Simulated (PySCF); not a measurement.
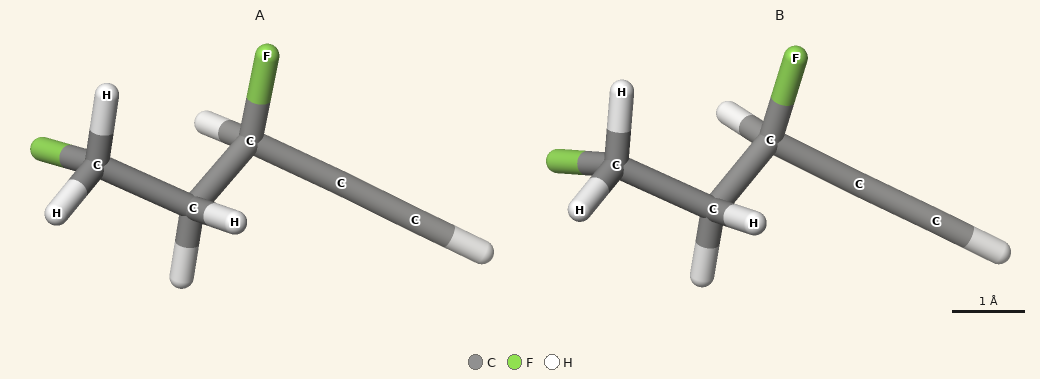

Two geometries of C5H6F2, drawn at one scale. One is the start of a relaxation, the other its converged end. Style: stick. Shown at a tilt.

All numbers below come from PySCF 2.14.0, density-fitted response routines, PBE0-D3(BJ)/def2-SVP geometry optimisation, gas phase. 

Which one is relaxed?

Answer. Structure A is the relaxed one. The start comes from GFN2-xTB. Its atoms were then displaced at random by about 0.01 Å. The largest move after the best rigid fit is that of an F atom, 0.18 Å. Largest moves by element: F 0.18 Å, H 0.16 Å, C 0.04 Å. Among the contacts that change: C–H 1.033 → 1.075 Å, C–H 1.070 → 1.101 Å, C–C 1.530 → 1.510 Å, C–C 1.228 → 1.210 Å. Among the angles between lasting bonds that change: C–C–H 112.7° → 109.0°, C–C–F 107.3° → 110.1°, C–C–H 176.6° → 179.4°. Over 11 geometry steps the energy falls by 3.46 kcal/mol.

Run time: the PBE0-D3(BJ)/def2-SVP geometry optimisation behind this (13 atoms in its input) needed 1.8 min of wall time on one thread of Arm Neoverse N1, with a peak memory of 0.5 GiB. The host was shared, so the time is rough.
